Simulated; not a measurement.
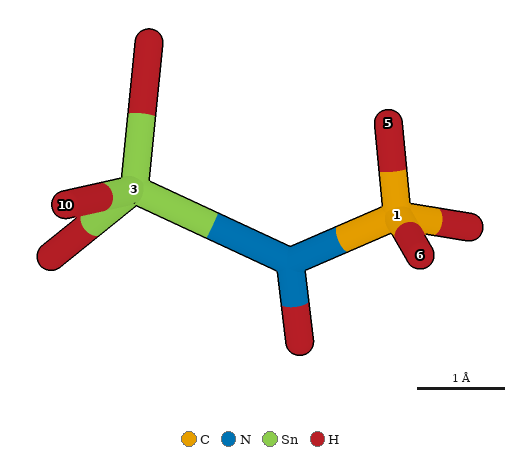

Fig. 1: The starting structure (stick view, seen at a tilt; atoms are numbered from 1 in the order of the input). Sticks mark near contacts. Bond lengths as drawn: C–H 1.08 to 1.09 Å, C–N 1.47 Å, H–N 1.00 Å, H–Sn 1.74 to 1.75 Å and N–Sn 2.00 Å.

CH7NSn (charge +1): geometry relaxation

- system: CH7NSn, charge +1, multiplicity 2
- method: HF/3-21G, UHF

The geometry was optimised with HF/3-21G. Figures and captions count atoms from 1; the log counts them from 0 in places.

**What the program printed**
```
The last accepted step is kept in runs//last_step.txt (removed where the run ends without a failure and the disk answers)
Functional definition: HF
  name "HF"
  exchange = exact_x
  correlation = 0
882 factors; integrals over basis functions are off by at most 4.8e-4 eV
mean field evaluation 1: about -165771.9548 eV, gradient 3.0e1 eV
mean field evaluation 2: about -165771.9591 eV, gradient 3.0e1 eV
mean field evaluation 4: about -165777.8819 eV, gradient 5.2e0 eV
mean field evaluation 8: about -165778.7322 eV, gradient 3.9e-1 eV
mean field evaluation 16: about -165778.6676 eV, gradient 1.7e0 eV
mean field -165778.73752347 eV, -6092.2562351235 hartree, gradient 2.1e-5 eV, S^2 0.763240; 1 other end points of the search recorded, 0 dependent functions left out
the calculation of the forces begins
reference -165778.73752347 eV, -6092.2562351235 hartree; 35, 34 occupied and 30, 31 virtual orbitals, 882 factors
relax step   1: F+E_penalty+E_count = -165778.73752347 eV  Δ(F+E_penalty+E_count) = +0.000e0 eV  max|allowed force component| = 4.407e0 eV/Å  Δτ_max = 0.0000 Å  (66 SCF iters, accepted)
these checks for a lower state are left out or cut short: starts, cluster_reference, orbital_swaps, neighbouring_geometries, increment
882 factors; integrals over basis functions are off by at most 4.9e-4 eV
mean field evaluation 32: about -165779.3016 eV, gradient 1.4e-5 eV
mean field -165779.30161706 eV, -6092.2769651803 hartree, gradient 2.6e-5 eV, S^2 0.762962; 0 other end points of the search recorded, 0 dependent functions left out
[... from here on the field's lines of each further geometry are left out, up to the last ...]
relax step   2: F+E_penalty+E_count = -165779.30161706 eV  Δ(F+E_penalty+E_count) = -5.641e-1 eV  max|allowed force component| = 4.600e-1 eV/Å  Δτ_max = 0.1939 Å  (33 SCF iters, accepted)
relax step   3: F+E_penalty+E_count = -165779.30799844 eV  Δ(F+E_penalty+E_count) = -6.381e-3 eV  max|allowed force component| = 3.481e-1 eV/Å  Δτ_max = 0.0578 Å  (36 SCF iters, accepted)
relax step   4: F+E_penalty+E_count = -165779.31530212 eV  Δ(F+E_penalty+E_count) = -7.304e-3 eV  max|allowed force component| = 1.438e-1 eV/Å  Δτ_max = 0.0358 Å  (29 SCF iters, accepted)
relax step   5: F+E_penalty+E_count = -165779.31588854 eV  Δ(F+E_penalty+E_count) = -5.864e-4 eV  max|allowed force component| = 2.116e-1 eV/Å  Δτ_max = 0.0583 Å  (29 SCF iters, accepted)
relax step   6: F+E_penalty+E_count = -165779.31793868 eV  Δ(F+E_penalty+E_count) = -2.050e-3 eV  max|allowed force component| = 1.825e-2 eV/Å  Δτ_max = 0.0523 Å  (30 SCF iters, accepted)
relax step   7: F+E_penalty+E_count = -165779.31830755 eV  Δ(F+E_penalty+E_count) = -3.689e-4 eV  max|allowed force component| = 1.234e-2 eV/Å  Δτ_max = 0.0310 Å  (28 SCF iters, accepted)
relax step   8: F+E_penalty+E_count = -165779.31834503 eV  Δ(F+E_penalty+E_count) = -3.748e-5 eV  max|allowed force component| = 7.350e-2 eV/Å  Δτ_max = 0.0722 Å  (29 SCF iters, accepted)
relax step   9: F+E_penalty+E_count = -165779.31860956 eV  Δ(F+E_penalty+E_count) = -2.645e-4 eV  max|allowed force component| = 5.615e-2 eV/Å  Δτ_max = 0.0104 Å  (29 SCF iters, accepted)
relax step  10: F+E_penalty+E_count = -165779.31890196 eV  Δ(F+E_penalty+E_count) = -2.924e-4 eV  max|allowed force component| = 4.442e-3 eV/Å  Δτ_max = 0.0171 Å  (30 SCF iters, accepted)
relax step  11: F+E_penalty+E_count = -165779.31905879 eV  Δ(F+E_penalty+E_count) = -1.568e-4 eV  max|allowed force component| = 5.200e-2 eV/Å  Δτ_max = 0.0489 Å  (30 SCF iters, accepted)
relax step  12: F+E_penalty+E_count = -165779.31848647 eV  Δ(F+E_penalty+E_count) = +5.723e-4 eV  max|allowed force component| = 1.259e-1 eV/Å  Δτ_max = 0.0950 Å  (36 SCF iters, rejected (line search))
relax step  13: F+E_penalty+E_count = -165779.31935135 eV  Δ(F+E_penalty+E_count) = -2.926e-4 eV  max|allowed force component| = 4.160e-2 eV/Å  Δτ_max = 0.0471 Å  (27 SCF iters, accepted)
relax step  14: F+E_penalty+E_count = -165779.31915535 eV  Δ(F+E_penalty+E_count) = +1.960e-4 eV  max|allowed force component| = 6.067e-2 eV/Å  Δτ_max = 0.0853 Å  (37 SCF iters, rejected (line search))
relax step  15: F+E_penalty+E_count = -165779.31958562 eV  Δ(F+E_penalty+E_count) = -2.343e-4 eV  max|allowed force component| = 3.355e-2 eV/Å  Δτ_max = 0.0418 Å  (28 SCF iters, accepted)
relax step  16: F+E_penalty+E_count = -165779.31954243 eV  Δ(F+E_penalty+E_count) = +4.319e-5 eV  max|allowed force component| = 4.050e-2 eV/Å  Δτ_max = 0.0497 Å  (29 SCF iters, rejected (line search))
relax step  17: F+E_penalty+E_count = -165779.31979457 eV  Δ(F+E_penalty+E_count) = -2.090e-4 eV  max|allowed force component| = 2.135e-2 eV/Å  Δτ_max = 0.0239 Å  (28 SCF iters, accepted)
relax step  18: F+E_penalty+E_count = -165779.31993526 eV  Δ(F+E_penalty+E_count) = -1.407e-4 eV  max|allowed force component| = 2.359e-2 eV/Å  Δτ_max = 0.0244 Å  (29 SCF iters, accepted)
relax step  19: F+E_penalty+E_count = -165779.32006931 eV  Δ(F+E_penalty+E_count) = -1.341e-4 eV  max|allowed force component| = 4.363e-2 eV/Å  Δτ_max = 0.0365 Å  (29 SCF iters, accepted)
relax step  20: F+E_penalty+E_count = -165779.32014460 eV  Δ(F+E_penalty+E_count) = -7.529e-5 eV  max|allowed force component| = 4.717e-2 eV/Å  Δτ_max = 0.0137 Å  (28 SCF iters, accepted)
relax step  21: F+E_penalty+E_count = -165779.32029607 eV  Δ(F+E_penalty+E_count) = -1.515e-4 eV  max|allowed force component| = 4.948e-2 eV/Å  Δτ_max = 0.0281 Å  (29 SCF iters, accepted)
relax step  22: F+E_penalty+E_count = -165779.32016372 eV  Δ(F+E_penalty+E_count) = +1.323e-4 eV  max|allowed force component| = 7.532e-2 eV/Å  Δτ_max = 0.0679 Å  (29 SCF iters, rejected (line search))
relax step  23: F+E_penalty+E_count = -165779.32050874 eV  Δ(F+E_penalty+E_count) = -2.127e-4 eV  max|allowed force component| = 2.869e-2 eV/Å  Δτ_max = 0.0339 Å  (28 SCF iters, accepted)
relax step  24: F+E_penalty+E_count = -165779.31965647 eV  Δ(F+E_penalty+E_count) = +8.523e-4 eV  max|allowed force component| = 5.973e-2 eV/Å  Δτ_max = 0.0615 Å  (29 SCF iters, rejected (line search))
relax step  25: F+E_penalty+E_count = -165779.32056449 eV  Δ(F+E_penalty+E_count) = -5.574e-5 eV  max|allowed force component| = 1.696e-2 eV/Å  Δτ_max = 0.0297 Å  (28 SCF iters, accepted)
relax step  26: F+E_penalty+E_count = -165779.32037917 eV  Δ(F+E_penalty+E_count) = +1.853e-4 eV  max|allowed force component| = 3.860e-2 eV/Å  Δτ_max = 0.0301 Å  (27 SCF iters, rejected (line search))
relax step  27: F+E_penalty+E_count = -165779.32070074 eV  Δ(F+E_penalty+E_count) = -1.362e-4 eV  max|allowed force component| = 7.958e-3 eV/Å  Δτ_max = 0.0146 Å  (28 SCF iters, accepted)
relax step  28: F+E_penalty+E_count = -165779.32072939 eV  Δ(F+E_penalty+E_count) = -2.865e-5 eV  max|allowed force component| = 9.588e-3 eV/Å  Δτ_max = 0.0156 Å  (29 SCF iters, accepted)
relax step  29: F+E_penalty+E_count = -165779.32074557 eV  Δ(F+E_penalty+E_count) = -1.618e-5 eV  max|allowed force component| = 1.595e-2 eV/Å  Δτ_max = 0.0223 Å  (28 SCF iters, accepted)
relax step  30: F+E_penalty+E_count = -165779.32075517 eV  Δ(F+E_penalty+E_count) = -9.596e-6 eV  max|allowed force component| = 1.347e-2 eV/Å  Δτ_max = 0.0015 Å  (31 SCF iters, accepted)
the calculation of the forces begins
reference -165779.32078138 eV, -6092.2776694562 hartree; 35, 34 occupied and 30, 31 virtual orbitals, 882 factors
relax step  31: F+E_penalty+E_count = -165779.32078138 eV  Δ(F+E_penalty+E_count) = -2.621e-5 eV  max|allowed force component| = 5.467e-3 eV/Å  Δτ_max = 0.0071 Å  (29 SCF iters, accepted)
882 factors; integrals over basis functions are off by at most 5.0e-4 eV
mean field evaluation 192: about -165779.3210 eV, gradient 9.8e-4 eV
```

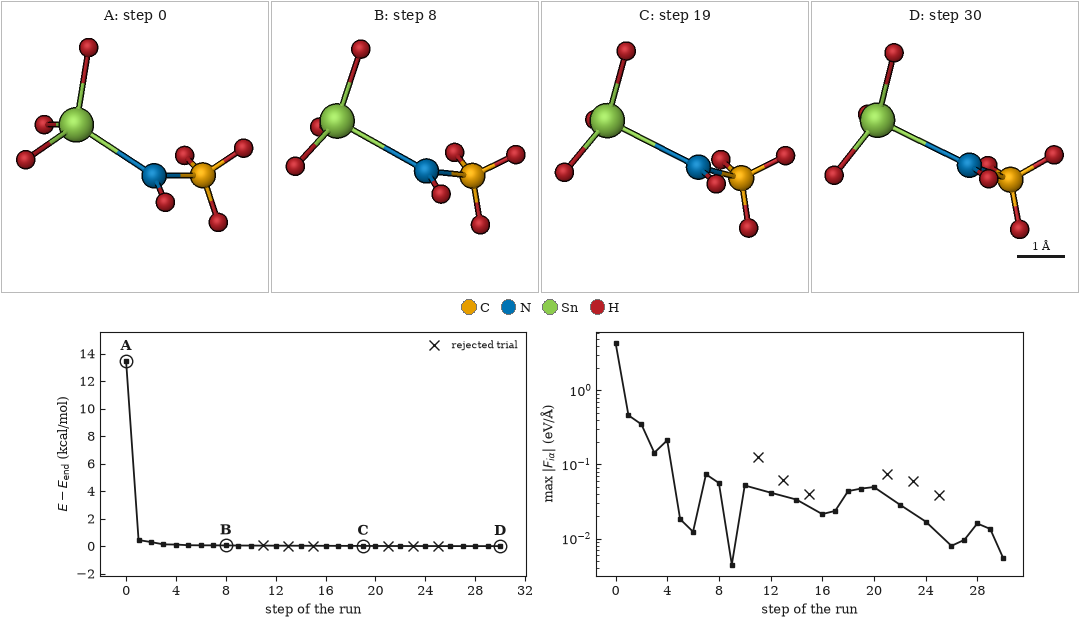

Fig. 2: Frames of the relaxation (ball-and-stick view, seen at a tilt) above the curves, on which the letters mark them (the first geometry is step 0 here and step 1 in the log).

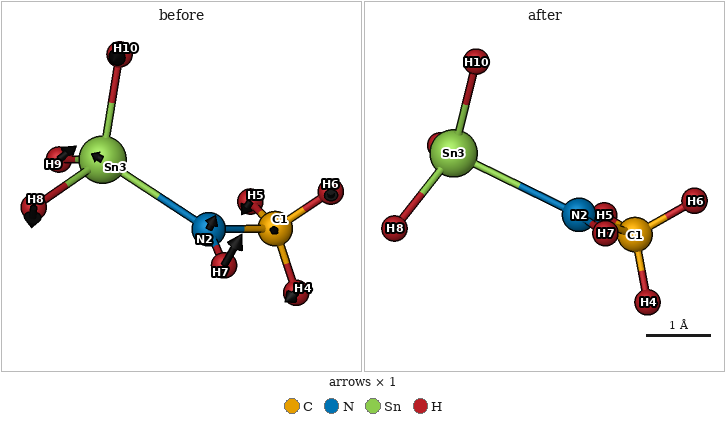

Fig. 3: Before (left) and after (right) the relaxation, at one scale (ball-and-stick view, seen at a tilt). The black arrows give the displacements, at true length. Over 30 geometry steps the energy falls by 13.5 kcal/mol. The largest force component goes from 4.4 to 0.0055 eV/Å. The line search rejected the trial steps at points 11, 13, 15, 21, 23, 25 (counted from 0) and went back. The atom that moves furthest after the best rigid fit is H7 (0.60 Å). Largest moves by element: H 0.60 Å, N 0.26 Å, Sn 0.21 Å, C 0.13 Å. Among the contacts that change: N2–Sn3 1.995 → 2.195 Å, Sn3–H10 1.746 → 1.715 Å, Sn3–H8 1.741 → 1.715 Å, C1–N2 1.470 → 1.495 Å. Among the angles that change: N2–Sn3–H10 113.3° → 100.2°, N2–Sn3–H9 108.5° → 99.1°, H9–Sn3–H10 108.3° → 117.2°. (Atoms are counted from 1 in the order of the input.)

```
mean field -165779.32078138 eV, -6092.2776694562 hartree, gradient 2.9e-5 eV, S^2 0.763247; 1 other end points of the search recorded, 0 dependent functions left out
the calculation of the forces begins
reference -165779.32078138 eV, -6092.2776694562 hartree; 35, 34 occupied and 30, 31 virtual orbitals, 882 factors
Total energy: -165779.32078138 eV, -6092.2776694562 hartree
Atom 0 at    -1.047078     0.734682    -0.891644 Å, force    -0.001141     0.003687    -0.001250 eV/Å
Atom 1 at     0.119795    -0.166022    -0.643043 Å, force     0.003650    -0.004276    -0.003489 eV/Å
Atom 2 at     1.026682    -0.673850     1.290382 Å, force    -0.000064    -0.000737     0.000102 eV/Å
Atom 3 at    -1.810623     0.171314    -1.414343 Å, force     0.001710     0.001313     0.000973 eV/Å
Atom 4 at    -1.426943     1.108210     0.044001 Å, force     0.001708    -0.002053    -0.002584 eV/Å
Atom 5 at    -0.717897     1.552839    -1.521482 Å, force    -0.002310    -0.003102     0.000790 eV/Å
Atom 6 at     0.496909    -0.556756    -1.505137 Å, force    -0.003629     0.004795     0.005467 eV/Å
Atom 7 at     0.932382    -2.384779     1.229508 Å, force    -0.000401    -0.001334    -0.000242 eV/Å
Atom 8 at    -0.070438     0.139863     2.325297 Å, force    -0.001035     0.001161     0.000548 eV/Å
Atom 9 at     2.580511     0.023400     1.089360 Å, force     0.001512     0.000546    -0.000316 eV/Å
Dipole moment:    -0.378179     0.216688    -0.794952 e Å
```

**Trajectory as extended XYZ (Å, eV, eV/Å), 10 of the 31 frames kept, from step=1 to step=31**
```
10
Properties=species:S:1:pos:R:3:forces:R:3 step=1 energy=-165778.73752
C    -0.9393    0.7929   -0.9319   -1.2853   0.9643   0.3404
N    -0.0675   -0.3425   -0.5985   -1.1007   0.9528  -2.4735
Sn    0.9290   -0.6297    1.1061    2.3929  -0.9593   4.4073
H    -1.8415    0.4573   -1.4346    0.2447  -0.2260  -0.0867
H    -1.2488    1.3015   -0.0251    0.1810  -0.1228  -0.0551
H    -0.4524    1.5271   -1.5704    0.3692  -0.3979  -0.0436
H     0.0723   -0.9649   -1.3714    0.0053  -0.5327  -0.6323
H     1.3726   -2.3121    1.1633   -0.2680   0.2443  -0.3749
H    -0.1186   -0.2172    2.4349   -0.1367   0.0391  -0.5463
H     2.3776    0.3365    1.2304   -0.4023   0.0381  -0.5354
10
Properties=species:S:1:pos:R:3:forces:R:3 step=4 energy=-165779.31530
C    -0.9616    0.8129   -0.9137   -0.0878   0.1438  -0.0641
N    -0.0417   -0.3162   -0.5965    0.0560  -0.1274  -0.0514
Sn    1.0244   -0.6802    1.2906   -0.0355  -0.0031  -0.0213
H    -1.8317    0.4356   -1.4367    0.0474  -0.0069   0.0401
H    -1.2541    1.3177   -0.0072    0.0216  -0.0260  -0.0113
H    -0.4303    1.5008   -1.5662   -0.0187  -0.0423   0.0343
H     0.0854   -0.9486   -1.3874    0.0062   0.0591   0.0709
H     1.3369   -2.3566    1.1207    0.0039   0.0020   0.0113
H    -0.1983   -0.2034    2.3941    0.0055  -0.0014  -0.0014
H     2.3543    0.3870    1.1053    0.0014   0.0022  -0.0071
10
Properties=species:S:1:pos:R:3:forces:R:3 step=8 energy=-165779.31835
C    -0.9774    0.8050   -0.9045   -0.0319   0.0021  -0.0678
N     0.0280   -0.2663   -0.6233   -0.0008  -0.0160  -0.0678
Sn    1.0099   -0.6922    1.2931    0.0077   0.0026  -0.0038
H    -1.8754    0.3363   -1.2957    0.0735   0.0582   0.0326
H    -1.1989    1.3484   -0.0004    0.0071  -0.0212  -0.0347
H    -0.5657    1.4698   -1.6585   -0.0438  -0.0596   0.0701
H     0.2421   -0.8216   -1.4521   -0.0061   0.0381   0.0684
H     1.2430   -2.3839    1.1431   -0.0010   0.0067   0.0015
H    -0.2227   -0.1500    2.3543    0.0062  -0.0002  -0.0011
H     2.4003    0.3036    1.1469   -0.0111  -0.0106   0.0026
10
Properties=species:S:1:pos:R:3:forces:R:3 step=11 energy=-165779.31906
C    -0.9889    0.7951   -0.9025    0.0029  -0.0164   0.0054
N     0.0409   -0.2534   -0.6278    0.0380  -0.0130  -0.0483
Sn    1.0116   -0.6902    1.2921   -0.0058  -0.0053   0.0046
H    -1.8710    0.3125   -1.3045   -0.0103  -0.0069  -0.0061
H    -1.2292    1.3199    0.0063   -0.0027   0.0014   0.0068
H    -0.5914    1.4786   -1.6426    0.0071   0.0087  -0.0093
H     0.2886   -0.7835   -1.4635   -0.0283   0.0331   0.0520
H     1.1976   -2.3887    1.1528    0.0000   0.0076   0.0033
H    -0.2044   -0.1061    2.3501    0.0032  -0.0031  -0.0030
H     2.4295    0.2647    1.1427   -0.0041  -0.0059  -0.0054
10
Properties=species:S:1:pos:R:3:forces:R:3 step=14 energy=-165779.31916 accepted=F
C    -1.0103    0.7764   -0.8976    0.0204  -0.0136  -0.0120
N     0.0830   -0.2131   -0.6362   -0.0407  -0.0223  -0.0418
Sn    1.0122   -0.6909    1.2950    0.0250   0.0315  -0.0215
H    -1.8611    0.2440   -1.3084    0.0357   0.0128  -0.0007
H    -1.2860    1.2704    0.0193    0.0206  -0.0228  -0.0097
H    -0.6552    1.4965   -1.6256   -0.0121  -0.0271   0.0126
H     0.3844   -0.6944   -1.4842   -0.0333   0.0607   0.0549
H     1.1014   -2.4003    1.1702   -0.0144   0.0350   0.0166
H    -0.1718   -0.0148    2.3368    0.0202  -0.0315  -0.0125
H     2.4867    0.1751    1.1336   -0.0214  -0.0227   0.0141
10
Properties=species:S:1:pos:R:3:forces:R:3 step=18 energy=-165779.31994
C    -1.0128    0.7735   -0.8973   -0.0017  -0.0076   0.0048
N     0.0802   -0.2142   -0.6364   -0.0119   0.0125  -0.0141
Sn    1.0162   -0.6861    1.2922    0.0004  -0.0005  -0.0012
H    -1.8562    0.2435   -1.3255    0.0222   0.0175   0.0043
H    -1.2996    1.2548    0.0230    0.0103  -0.0160  -0.0236
H    -0.6514    1.5031   -1.6128   -0.0121  -0.0160   0.0134
H     0.3843   -0.6879   -1.4860   -0.0081   0.0102   0.0155
H     1.0901   -2.3956    1.1799    0.0002   0.0082   0.0026
H    -0.1629   -0.0102    2.3373    0.0073  -0.0023  -0.0040
H     2.4953    0.1681    1.1285   -0.0066  -0.0060   0.0023
10
Properties=species:S:1:pos:R:3:forces:R:3 step=21 energy=-165779.32030
C    -1.0272    0.7581   -0.8947   -0.0205   0.0073   0.0017
N     0.0987   -0.1932   -0.6396   -0.0167   0.0064  -0.0173
Sn    1.0200   -0.6818    1.2919    0.0054  -0.0006  -0.0030
H    -1.8396    0.2089   -1.3587    0.0374   0.0311   0.0181
H    -1.3525    1.1993    0.0337    0.0204  -0.0261  -0.0495
H    -0.6795    1.5236   -1.5798   -0.0193  -0.0297   0.0270
H     0.4347   -0.6324   -1.4959   -0.0069   0.0118   0.0217
H     1.0233   -2.3941    1.1997    0.0013   0.0054   0.0015
H    -0.1263    0.0517    2.3341    0.0020  -0.0001  -0.0037
H     2.5319    0.1088    1.1123   -0.0031  -0.0054   0.0037
10
Properties=species:S:1:pos:R:3:forces:R:3 step=24 energy=-165779.31966 accepted=F
C    -1.0442    0.7411   -0.8956   -0.0019   0.0181   0.0016
N     0.1118   -0.1734   -0.6476    0.0116  -0.0152   0.0153
Sn    1.0200   -0.6772    1.2864    0.0535   0.0029   0.0597
H    -1.8200    0.1833   -1.4058   -0.0018  -0.0024  -0.0025
H    -1.4108    1.1291    0.0395    0.0007  -0.0024  -0.0079
H    -0.7093    1.5483   -1.5366   -0.0033  -0.0072   0.0036
H     0.4791   -0.5758   -1.5089   -0.0053   0.0087   0.0180
H     0.9622   -2.3903    1.2260   -0.0259   0.0118  -0.0163
H    -0.0727    0.1221    2.3390   -0.0238  -0.0165  -0.0392
H     2.5672    0.0417    1.1064   -0.0037   0.0022  -0.0322
10
Properties=species:S:1:pos:R:3:forces:R:3 step=28 energy=-165779.32073
C    -1.0425    0.7404   -0.8922    0.0005   0.0056  -0.0025
N     0.1142   -0.1729   -0.6425    0.0094  -0.0086  -0.0051
Sn    1.0253   -0.6756    1.2903    0.0019  -0.0019   0.0044
H    -1.8178    0.1809   -1.4016   -0.0004   0.0008  -0.0006
H    -1.4097    1.1300    0.0420    0.0017  -0.0026  -0.0022
H    -0.7080    1.5465   -1.5347   -0.0033  -0.0033   0.0014
H     0.4814   -0.5760   -1.5033   -0.0067   0.0077   0.0096
H     0.9550   -2.3879    1.2229    0.0000   0.0071  -0.0009
H    -0.0849    0.1192    2.3267    0.0041  -0.0017  -0.0039
H     2.5703    0.0443    1.0954   -0.0072  -0.0031  -0.0002
10
Properties=species:S:1:pos:R:3:forces:R:3 step=31 energy=-165779.32078
C    -1.0471    0.7347   -0.8916   -0.0011   0.0037  -0.0013
N     0.1198   -0.1660   -0.6430    0.0037  -0.0043  -0.0035
Sn    1.0267   -0.6738    1.2904   -0.0001  -0.0007   0.0001
H    -1.8106    0.1713   -1.4143    0.0017   0.0013   0.0010
H    -1.4269    1.1082    0.0440    0.0017  -0.0021  -0.0026
H    -0.7179    1.5528   -1.5215   -0.0023  -0.0031   0.0008
H     0.4969   -0.5568   -1.5051   -0.0036   0.0048   0.0055
H     0.9324   -2.3848    1.2295   -0.0004  -0.0013  -0.0002
H    -0.0704    0.1399    2.3253   -0.0010   0.0012   0.0005
H     2.5805    0.0234    1.0894    0.0015   0.0005  -0.0003
```

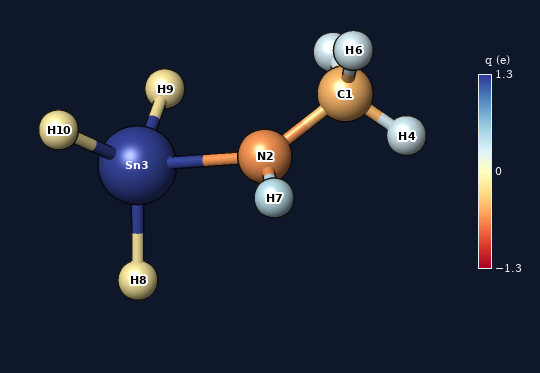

Fig. 4: Mulliken charges, as the colour of each atom (ball-and-stick view, seen at a tilt; atoms are numbered from 1 in the order of the input; Mulliken charges depend strongly on the basis). By element: C −0.47, N −0.61, Sn +1.23 and H −0.17 to +0.41 e.

The run was set up as follows.

**The input**
```yaml
crystal:
  periodic: [false, false, false]
  atoms:
    - {symbol: C, position_ang: [-0.939320, 0.792933, -0.931913]}
    - {symbol: N, position_ang: [-0.067516, -0.342459, -0.598489]}
    - {symbol: Sn, position_ang: [0.928975, -0.629726, 1.106117]}
    - {symbol: H, position_ang: [-1.841505, 0.457328, -1.434584]}
    - {symbol: H, position_ang: [-1.248800, 1.301536, -0.025097]}
    - {symbol: H, position_ang: [-0.452381, 1.527053, -1.570447]}
    - {symbol: H, position_ang: [0.072302, -0.964883, -1.371371]}
    - {symbol: H, position_ang: [1.372600, -2.312140, 1.163347]}
    - {symbol: H, position_ang: [-0.118645, -0.217247, 2.434919]}
    - {symbol: H, position_ang: [2.377590, 0.336506, 1.230417]}
basis:
  gaussian: {orbitals: 3-21G.json}
total_charge: 1
magnetization: {spin_polarized: true, initial_magnetization: 1}
hamiltonian: {xc: hf}
relax: {}
```

Command:
```bash
dft run job.yaml --threads 1 --pin off --max-ram 3480MiB --events-out events.jsonl --progress --plain --runs-dir runs
```

**Summary**

```tsv
quantity	value
outcome	converged
total energy	−6092.277669 hartree
basis functions	65
largest force	0.008 eV/Å
⟨S²⟩	0.763
SCF solution under orbital rotations	stable
hardware	1 thread of Arm Neoverse V2, 112 GiB of memory available, shared host
wall time	69 s
peak memory	0.19 GiB
```
